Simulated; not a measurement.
# A thicker film of CdF2 (110) from two thinner ones

In a field along its normal an insulating film takes a dipole p. Written as a length, p/(ε₀AE), it should grow by 1 − 1/ε for each ångström added.

**Method.** Plane waves with PAW datasets (the program's set soft_2), PBEsol; fluorite films relaxed at a bulk in-plane lattice constant near the measured one, then held in weak fields of both signs with a dipole correction (A is the cell's area, E the outer field).

```tsv
run	distance between the outer atoms (Å)	p/(ε₀AE) (Å)
4 units	5.787	5.181
6 units	9.576	7.692
9 units	15.279	?
```

**Question.** What value belongs in the row marked “?”, and how far can the other rows tell?

Two rows fix a line: slope = (7.692 − 5.181) / (9.576 − 5.787) = 0.6627, intercept 1.3460. That slope means ε = 1/(1 − 0.6627) = 2.96. At 15.279 it gives 0.6627 × 15.279 + 1.3460 = 11.471 Å, beyond the rows fitted. Rounding of the rows alone allows about ±0.003 Å there; two rows can't show whether the line holds.

The run itself gives 11.442 Å: a miss of −0.029 Å, or 0.3 % of the value. The length is met to within 1 %, though ε is more sensitive than the length: the two thickest films give ε = 2.92.

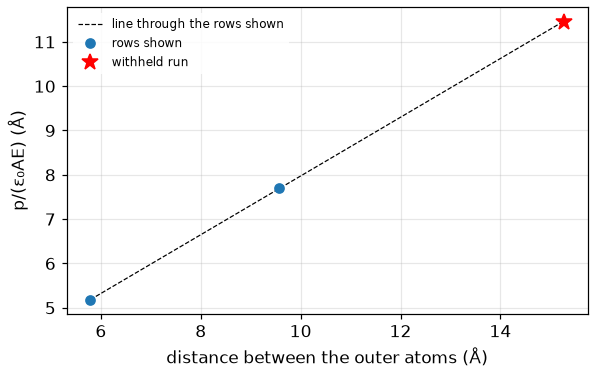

The fit and the withheld run.

**Limits.** This is the electronic response alone. A unit is one step of the cut along the normal (a plane, a pair of planes or a cell), and the layers relax along it, away from their bulk spacing where the functional's lattice constant differs from the one held.

Measured cost of this study's runs, whether or not they are used above (PBEsol, CdF2, k-mesh 8×6×1, cutoff 420 eV), all on 4 threads of Arm Neoverse V1, shared host:

| run | atoms | runs | wall time |
| --- | --- | --- | --- |
| relaxation of atoms | 12 | 3 | 66 s to 2.4 min each |
| SCF | 12 | 2 | 30 s each |
| relaxation of atoms | 18 | 1 | 5 min |
| SCF | 18 | 2 | 66 to 67 s each |
| relaxation of atoms and DOS | 27 | 1 | 9.8 min |
| SCF | 27 | 2 | 2.5 min each |
| relaxation of atoms | 27 | 2 | 5.5 min each |

[Logs are printed without paths, hosts, clocks, repeated set-up lines and the standing remarks that a program may print on its own settings, such as how far it seeks lower states.]
